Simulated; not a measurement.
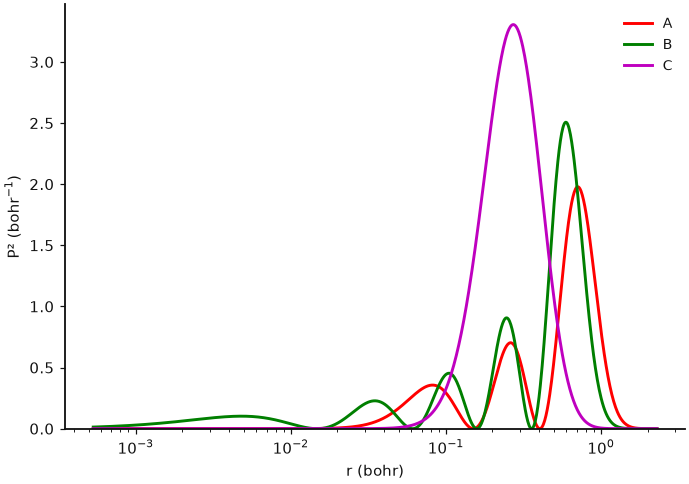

Pu²⁴⁺ (Z = 94, 70 electrons); electrons: [Xe] 4f14 5d2 (high spin). All numbers are computed, not measured: scalar-relativistic Kohn-Sham, exchange-only LDA, spin-polarised, spherical densities, point nucleus (the in-house radial solver).

```
Z 94
configuration [Xe] 4f14 5d2
relativity scalar-relativistic
functional lda,
spin polarised
nucleus point
c 137.035999084
```

The plot shows the radial probability densities P² of 4f up, 5s up and 5d up.

**Which curve belongs to which orbital?**

A is 5d up; B is 5s up; C is 4f up. 4f up: outer maximum at 0.273 bohr, ⟨r⟩ = 0.334 bohr, 0 nodes, eigenvalue −985.1 eV; 5s up: outer maximum at 0.595 bohr, ⟨r⟩ = 0.611 bohr, 4 nodes, eigenvalue −874.1 eV; 5d up: outer maximum at 0.710 bohr, ⟨r⟩ = 0.733 bohr, 2 nodes, eigenvalue −615.7 eV.

Run time: the run behind this took 0.38 s on one thread (processor not recorded).
